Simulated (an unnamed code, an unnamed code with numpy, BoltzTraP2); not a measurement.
# Carriers in PbO (invented, started as wurtzite), part 3 of 4

How do electrons and holes move in PbO (invented, started as wurtzite)? Find the band edges, their curvature and the transport coefficients against doping.

unnamed code; DFT PBEsol, scalar-relativistic, plane waves, PAW.

So far, gap on the ground-state mesh (eV): step 2 (a first look on a coarse mesh) 0.978; step 3 (rough relaxation) 1.83; step 4 (relaxing the structure) 1.76; step 5 (tighter thresholds) 1.75. The relaxed cell has a = 4.175, c = 5.581 Å (conventional setting).

## Step 8: Search between mesh points

input.yaml

```yaml
crystal:
  lattice:
    - [4.174851257, -3.432e-07, 0.0]
    - [-2.0874253313, 3.6155274172, 0.0]
    - [0.0, 0.0, 5.5813787867]
  atoms:
    - { symbol: Pb, position: [0.3333333333, 0.6666666667, -0.0218594197] }
    - { symbol: Pb, position: [0.6666666667, 0.3333333333, 0.4781405803] }
    - { symbol: O, position: [0.3333333333, 0.6666666667, 0.3968594197] }
    - { symbol: O, position: [0.6666666667, 0.3333333333, 0.8968594197] }
kpoints:
  mp_grid: { grid: [9, 9, 6] }
hamiltonian:
  xc: pbesol
scf:
  occupations: { method: gaussian, width: 0.01 }
  n_extra_bands: 10
output:
  eigenvalues: true
  eigenstates:
    kpoints:
      - [0.0, -0.5, 0.406603966]
      - [0.010691672, -0.505345835, 0.406603966]
      - [-1.0e-09, -0.49074074, 0.406603966]
      - [0.0, -0.5, 0.420897714]
      - [0.007560153, -0.497232791, 0.406603966]
      - [0.007560154, -0.510327362, 0.406603966]
      - [0.007560154, -0.503780076, 0.416711172]
      - [0.007560154, -0.503780076, 0.396496761]
      - [-1.0e-09, -0.493452715, 0.416711172]
      - [-1.0e-09, -0.493452715, 0.396496761]
      - [-0.010691672, -0.494654165, 0.406603966]
      - [1.0e-09, -0.50925926, 0.406603966]
      - [0.0, -0.5, 0.392310219]
      - [-0.007560153, -0.502767209, 0.406603966]
      - [-0.007560154, -0.489672638, 0.406603966]
      - [-0.007560154, -0.496219924, 0.396496761]
      - [-0.007560154, -0.496219924, 0.416711172]
      - [1.0e-09, -0.506547285, 0.396496761]
      - [1.0e-09, -0.506547285, 0.416711172]
checkpoint:
  read: start.run
  write: ck
  compress: false
  write_wavefunctions: false
  write_every: 100000
```

Run with:

```console
$ dft run input.yaml --threads 2 --pin off --max-ram 5120MiB --backend cpu --events-out ev --progress --plain --runs-dir out
```

Numbers of over 12 decimals in the logs are rounded to 6 here.

Output:

```text
[...]
Crystal: 4 atoms, lattice volume = 84.247 Å³
Basis set: ecut = 420 eV, 1633 PW (Γ)
Bands: 30, of which v1, the nominal top of the filled ones, is band 20 counted from 1 (19 counted from 0)
Symmetry: 12 space group operations
[...]
k-points: 48 of 486 (time reversal used)
[...]
--- Band table (eV; the first three rows and the last of 48) ---
  k-point 0: bands = [... 16 lower, 4.8505, 5.6264, 5.6264, 5.6487, 11.6450, 12.5286, 12.5286, 13.2257, ... 6 higher]
  k-point 1: bands = [... 16 lower, 4.9067, 5.5806, 5.5806, 5.8368, 11.4814, 12.5130, 12.5130, 13.1124, ... 6 higher]
  k-point 2: bands = [... 16 lower, 5.4495, 5.4495, 5.6371, 6.2061, 11.2062, 12.5191, 12.5191, 12.6053, ... 6 higher]
  k-point 47: bands = [... 16 lower, 5.4617, 5.4617, 7.9111, 7.9111, 9.8559, 9.8559, 11.2867, 11.2867, ... 6 higher]
[key lines of the parts left out:]
SCF converged after 2 iterations
Free energy (F): -24630.160461 eV
Fermi energy:    8.788123 eV
```

Run time: 7 s. Hardware: 2 threads of Arm Neoverse V1, shared host; peak memory 0.36 GiB; 14 s of CPU time.

## Step 9: Curvature at the band edges

The curvature is taken from levels at small steps around each extremum, in 13 directions and at two step lengths.

input.yaml, the sections that differ from step 8:

```yaml
output:
  eigenvalues: true
  eigenstates:
    kpoints:
      - [0.0, -0.5, 0.406960153]
      - [0.005315586, -0.502657792, 0.406960153]
      - [0.0, -0.495396568, 0.406960153]
      - [0.0, -0.5, 0.414066585]
      - [0.003758686, -0.498624225, 0.406960153]
      - [0.003758687, -0.505134461, 0.406960153]
      - [0.003758687, -0.501879343, 0.411985159]
      - [0.003758687, -0.501879343, 0.401935146]
      [... 98 more points cut here ...]
# crystal, kpoints, hamiltonian, scf, checkpoint: as in step 8
```

Output:

```text
[...]
Crystal: 4 atoms, lattice volume = 84.247 Å³
Basis set: ecut = 420 eV, 1633 PW (Γ)
Bands: 30, of which v1, the nominal top of the filled ones, is band 20 counted from 1 (19 counted from 0)
Symmetry: 12 space group operations
[...]
k-points: 48 of 486 (time reversal used)
[...]
SCF iter   2: F=-24630.160461 eV  HF=-24630.160461 eV  |F-HF|=3.06e-10  |Δ(HF+E_count)|=  6.00e-10  Δρ=8.69e-7  dr2=4.75e-10  ethr=1.00e-12  ⟨swp⟩=6.4  Hψ=5714  notcnv=0
SCF 1 converged in 2 iterations: F = -24630.160461 eV  dr2 = 4.75e-10
[...]
SCF converged after 2 iterations
Free energy (F): -24630.160461 eV
[...]
Internal energy: -24630.160461 eV  (E = F + TS)
E sigma→0 (E₀):  -24630.160461 eV
Fermi energy:    8.788123 eV
[...]
--- Band table (eV; the first three rows and the last of 48) ---
  k-point 0: bands = [... 16 lower, 4.8505, 5.6264, 5.6264, 5.6487, 11.6450, 12.5286, 12.5286, 13.2257, ... 6 higher]
  k-point 1: bands = [... 16 lower, 4.9067, 5.5806, 5.5806, 5.8368, 11.4814, 12.5130, 12.5130, 13.1124, ... 6 higher]
  k-point 2: bands = [... 16 lower, 5.4495, 5.4495, 5.6371, 6.2061, 11.2062, 12.5191, 12.5191, 12.6053, ... 6 higher]
  k-point 47: bands = [... 16 lower, 5.4617, 5.4617, 7.9111, 7.9111, 9.8559, 9.8559, 11.2867, 11.2867, ... 6 higher]
```

Wall time 16 s (2 threads); peak memory 0.39 GiB; 32 s of CPU time.

Numbers from this step:

- gap: 1.681 eV
- least direct gap at the extrema: 1.945 eV

Principal masses from central differences at 0.008 and 0.03 1/Å; none where several bands meet, where no mass tensor could be fitted or where the gap at the point is too small for a parabola. Band extrema:

```csv
band,point,k1,k2,k3,valleys in the zone,degeneracy,E - E_VBM (eV),direct gap there (eV),m1 (m_e),m2 (m_e),m3 (m_e),DOS mass of one valley (m_e),conductivity mass (m_e),non-parabolicity (1/eV)
conduction,"(0,-0.5,0.41)",0,-0.5,0.407,6,1,1.681,2.259,0.492,1.81,2.72,1.34,1.02,-
valence,H,0.3333,0.3333,-0.5,2,2,0,1.945,-,-,-,-,-,-
```

Cartesian directions of the cell. Directional masses, by row:

```csv
band,point,branch from the edge,offset from the edge (eV),m along 100 (m_e),m along 010 (m_e),m along 001 (m_e),m along 110 (m_e),m along 101 (m_e),m along 011 (m_e),m along 111 (m_e)
conduction,"(0,-0.5,0.41)",1,0,2.76,1.81,0.493,2.18,0.831,0.773,1.01
valence,H,1,0,0.676,0.678,1.01,0.677,8.97,8.9,3.92
valence,H,2,0,0.676,0.678,1.01,0.677,0.421,0.421,0.418
```

The refined gap is 1.681 eV, 73 meV under the value on the ground-state mesh, which misses an extremum. Spin–orbit coupling is left out, and with these heavy atoms it can move the edges and change the masses.

## Step 10: Transport from the interpolated bands

The bands are interpolated by star functions and summed on a fine mesh. With rigid bands and one relaxation time τ, the Seebeck coefficient is free of τ and the conductivities scale with it.

This step: DFT PBEsol, scalar-relativistic, plane waves, PAW (unnamed code with numpy post-processing).

Numbers from this step:

* hole density-of-states mass at 300 K: 3.6 m_e, all valleys
* electron density-of-states mass at 300 K: 3.93 m_e, all valleys; rough where light
* gap used: 1.681 eV

Rigid bands, constant relaxation time; rows that the mesh does not resolve are left out; y agrees with x. Transport, by row, the first 40 of 48 rows:

```csv
T (K),"doping (cm^-3, + holes)",mu - E_VBM (eV),S x (uV/K),S z (uV/K),sigma/tau x (1/(Ω m s)),sigma/tau z (1/(Ω m s)),kappa_e/tau x (W/(m K s)),kappa_e/tau z (W/(m K s)),S² sigma/tau x (W/(m K² s)),S² sigma/tau z (W/(m K² s)),"R_H, B along z (cm³/C)",Lorenz number (1e-8 V²/K²),conductivity mass (m_e),minority/majority carriers,mean S with tau ~ 1/DOS (uV/K)
300,-1.00e21,1.764,-118.3,-113.5,1.48e19,5.39e19,9.43e13,4.10e14,2.07e11,6.95e11,-0.00618,2.39,1.01,4.00e-31,-58.8
300,-3.00e20,1.706,-194.4,-172.7,4.55e18,1.91e19,2.85e13,1.24e14,1.72e11,5.69e11,-0.0207,2.14,0.899,1.20e-29,-118.6
300,-1.00e20,1.669,-278.7,-254.1,1.52e18,6.84e18,9.35e12,4.05e13,1.18e11,4.41e11,-0.0621,2,0.855,1.60e-28,-201.2
300,-3.00e19,1.635,-378.5,-353.2,4.57e17,2.11e18,2.78e12,1.20e13,6.55e10,2.63e11,-0.207,1.94,0.839,2.00e-27,-300.5
300,-1.00e19,1.605,-472,-446.6,1.52e17,7.08e17,9.23e11,3.99e12,3.40e10,1.41e11,-0.621,1.92,0.835,1.90e-26,-393.8
300,-3.00e18,1.574,-575.4,-549.9,4.57e16,2.13e17,2.77e11,1.20e12,1.51e10,6.44e10,-2.07,1.92,0.833,2.10e-25,-497.1
300,-1.00e18,1.545,-669.9,-644.4,1.52e16,7.10e16,9.22e10,3.99e11,6.84e9,2.95e10,-6.21,1.91,0.833,1.90e-24,-591.6
300,-1.00e17,1.486,-868.3,-842.8,1.52e15,7.11e15,9.22e9,3.99e10,1.15e9,5.05e9,-62.1,1.91,0.832,1.90e-22,-790
300,1.00e17,0.1925,854.9,845.4,3.22e15,2.87e15,1.63e10,1.18e10,2.36e9,2.05e9,63.2,1.59,0.908,1.90e-22,825.1
300,1.00e18,0.1329,656.5,647,3.22e16,2.87e16,1.63e11,1.18e11,1.39e10,1.20e10,6.32,1.59,0.908,1.90e-24,626.8
300,3.00e18,0.1044,561.8,552.3,9.67e16,8.60e16,4.91e11,3.53e11,3.05e10,2.62e10,2.11,1.59,0.908,2.10e-25,532.2
300,1.00e19,0.073,458.2,448.5,3.22e17,2.86e17,1.64e12,1.18e12,6.77e10,5.76e10,0.633,1.6,0.908,1.90e-26,428.9
300,3.00e19,0.0436,364,353.8,9.66e17,8.58e17,4.96e12,3.57e12,1.28e11,1.07e11,0.211,1.61,0.909,2.00e-27,335.4
300,1.00e20,0.0089,261.7,250,3.22e18,2.85e18,1.70e13,1.22e13,2.20e11,1.78e11,0.064,1.66,0.911,1.60e-28,234.7
300,3.00e20,-0.0302,171.6,156,9.65e18,8.36e18,5.51e13,3.93e13,2.84e11,2.03e11,0.022,1.8,0.917,1.10e-29,143.8
300,1.00e21,-0.1007,91.7,67.4,3.23e19,2.41e19,2.18e14,1.43e14,2.71e11,1.09e11,0.00715,2.18,0.954,2.20e-31,52.9
600,-1.00e21,1.733,-189,-196,1.39e19,5.49e19,1.54e14,6.59e14,4.96e11,2.11e12,-0.00575,1.95,1.02,1.30e-15,-142.2
600,-3.00e20,1.654,-283.5,-283.4,4.27e18,1.71e19,4.66e13,2.10e14,3.43e11,1.37e12,-0.0197,1.97,0.989,2.00e-14,-219.8
600,-1.00e20,1.591,-375,-372.2,1.43e18,5.81e18,1.56e13,7.10e13,2.01e11,8.05e11,-0.0594,1.96,0.975,2.00e-13,-306.6
600,-3.00e19,1.527,-477.6,-473.8,4.31e17,1.76e18,4.68e12,2.14e13,9.82e10,3.94e11,-0.198,1.96,0.969,2.30e-12,-407.7
600,-1.00e19,1.47,-571.9,-567.9,1.44e17,5.87e17,1.56e12,7.15e12,4.70e10,1.89e11,-0.595,1.96,0.967,2.10e-11,-501.5
600,-3.00e18,1.407,-675.6,-671.4,4.31e16,1.76e17,4.68e11,2.15e12,1.97e10,7.94e10,-1.98,1.96,0.967,2.30e-10,-605
600,-1.00e18,1.351,-770.2,-766,1.44e16,5.87e16,1.56e11,7.16e11,8.52e9,3.45e10,-5.95,1.96,0.967,2.10e-9,-699.6
600,-1.00e17,1.232,-968.6,-964.4,1.44e15,5.87e15,1.56e10,7.16e10,1.35e9,5.46e9,-59.5,1.96,0.967,2.10e-7,-898
600,1.00e17,0.4368,937.9,907.7,3.22e15,2.44e15,3.51e10,1.96e10,2.83e9,2.01e9,69,1.68,0.952,2.10e-7,893.1
600,1.00e18,0.3177,739.5,709.3,3.22e16,2.44e16,3.51e11,1.96e11,1.76e10,1.23e10,6.9,1.68,0.952,2.10e-9,694.7
600,3.00e18,0.2608,644.8,614.6,9.66e16,7.31e16,1.05e12,5.87e11,4.02e10,2.76e10,2.3,1.68,0.952,2.30e-10,600
600,1.00e19,0.1983,541.2,510.9,3.22e17,2.44e17,3.51e12,1.96e12,9.43e10,6.35e10,0.69,1.69,0.953,2.10e-11,496.3
600,3.00e19,0.1406,446.8,416.3,9.66e17,7.28e17,1.06e13,5.89e12,1.93e11,1.26e11,0.23,1.69,0.953,2.30e-12,401.9
600,1.00e20,0.0755,344,312.9,3.22e18,2.40e18,3.55e13,1.98e13,3.81e11,2.35e11,0.0694,1.71,0.956,2.00e-13,298.8
600,3.00e20,0.0105,252.3,219.6,9.66e18,7.00e18,1.09e14,6.07e13,6.15e11,3.37e11,0.0234,1.77,0.964,1.80e-14,206.2
600,1.00e21,-0.0802,159.7,124.1,3.22e19,2.07e19,3.82e14,2.09e14,8.21e11,3.19e11,0.00725,1.91,0.994,9.60e-16,113.4
900,-1.00e21,1.69,-233.3,-234.5,1.33e19,5.42e19,2.09e14,7.49e14,7.25e11,2.98e12,-0.0053,1.6,1.05,2.90e-10,-198.2
900,-3.00e20,1.582,-332.7,-333.1,4.06e18,1.65e19,6.24e13,2.33e14,4.49e11,1.83e12,-0.0182,1.62,1.03,3.90e-9,-287.4
900,-1.00e20,1.493,-426,-425.9,1.36e18,5.53e18,2.08e13,7.88e13,2.47e11,1.00e12,-0.0549,1.62,1.03,3.70e-8,-377.5
900,-3.00e19,1.398,-529.3,-529,4.08e17,1.66e18,6.24e12,2.38e13,1.14e11,4.65e11,-0.184,1.62,1.02,4.20e-7,-479.6
900,-1.00e19,1.312,-623.8,-623.4,1.36e17,5.55e17,2.08e12,7.93e12,5.30e10,2.16e11,-0.551,1.63,1.02,3.80e-6,-573.8
900,-3.00e18,1.219,-727.3,-727.1,4.09e16,1.66e17,6.42e11,2.39e12,2.16e10,8.80e10,-1.84,1.65,1.02,4.20e-5,-677.2
900,-1.00e18,1.134,-820.1,-821.4,1.36e16,5.55e16,2.65e11,8.29e11,9.17e9,3.74e10,-5.49,1.82,1.02,3.80e-4,-770.7
900,-1.00e17,0.9577,-843.3,-988,1.53e15,5.82e15,5.30e11,4.22e11,1.09e9,5.69e9,-34.1,18.5,-,0.035,-857
```

Mean of the diagonal. Table of Seebeck coefficient by p-type doping:

```csv
p-type doping (cm^-3),300 K (μV/K),600 K (μV/K),900 K (μV/K)
1.0e17,852,928,884
1.0e18,653,729,775
3.0e18,559,635,682
1.0e19,455,531,578
3.0e19,361,437,484
1.0e20,258,334,380
3.0e20,166,241,287
1.0e21,83.6,148,189
```

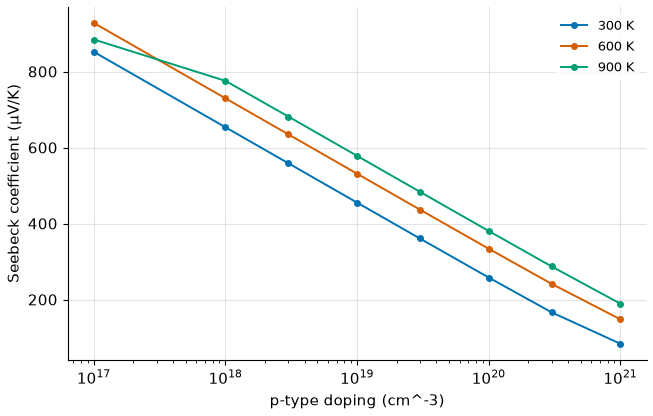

Seebeck coefficient against p-type doping.

The density of states has structure finer than the step of the table below, so its rows give means over 0.2 eV, whole bins alone (the curve runs from -1.5 to 3.18 eV). Peaks (eV: height): -0.72: 3.25, 1.88: 3.47, 2.04: 2.97, 2.36: 2.77.

The density of states by energy, zero at the valence-band maximum; means over each step:

```csv
energy (eV),density of states (states/eV/cell)
-1.4,1.67
-1.2,2.28
-1.0,2.81
-0.8,3.03
-0.6,2.84
-0.4,2.11
-0.2,1.63
0.0,0.386
0.2,0
0.4,0
0.6,0
0.8,0
1.0,0
1.2,0
1.4,0
1.6,0.0426
1.8,1.98
2.0,2.75
2.2,2.64
2.4,2.53
2.6,2.22
2.8,1.64
3.0,1.43
```

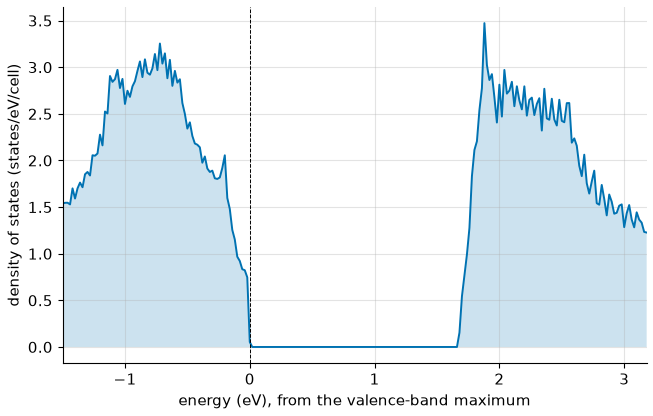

Density of states, plotted against energy.

Settings: bands on 18×18×10 points, 1434 star functions (5 a point), sums on 99×99×63; no shift of the gap.

The thermal density-of-states mass of electrons, 3.9 mₑ, agrees with 4.4 mₑ from the curvature and the valley count.

(Part 3 of 4 ends here.)

[Launcher and loader lines and one remark on files are left out of these logs.]

[Logs are printed without paths, hosts, clocks, repeated set-up lines and the standing remarks that a program may print on its own settings, such as how far it seeks lower states.]

[Hosts, paths, dates, database ids (printed as entryN), source tags and the programs' standing remarks are cut or masked in the printed files.]
